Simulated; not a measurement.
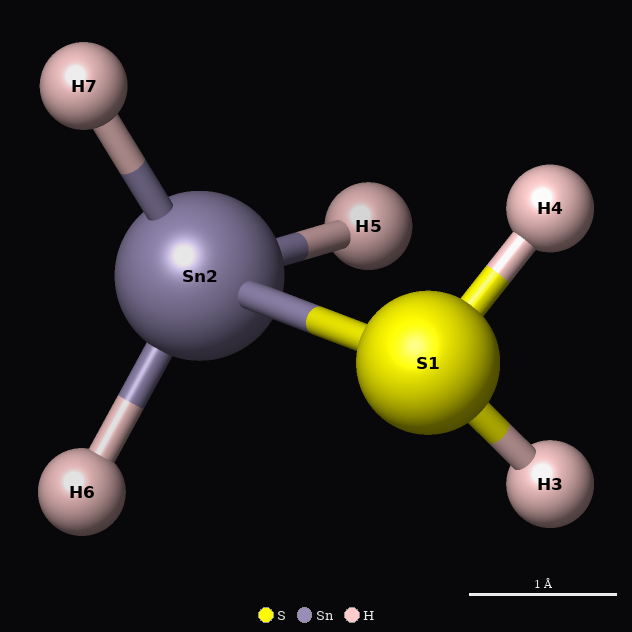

The view is orthographic, and the bar gives the scale. The species has charge +1 and is a spin singlet. The computed structure is the end point of a PBE0-D4/def2-TZVP optimisation. No frequency run is at hand to confirm it as a minimum.

Give an XYZ file in the frame of the picture: x to the right, y up, z towards the viewer, origin at the mean of the atomic positions.

```xyz
7
H5SSn
S    0.72  -0.39   1.34
Sn  -0.85   0.20  -0.68
H    1.55  -1.22   0.68
H    1.55   0.66   1.24
H    0.31   0.54  -1.86
H   -1.65  -1.28  -0.76
H   -1.64   1.50   0.05
```

Timing: the PBE0-D4/def2-TZVP relaxation behind this (7 atoms in its input) took 12 s of wall time on 2 threads of Intel Xeon at 2.8 GHz. The host was shared with other jobs. The program was a development build.
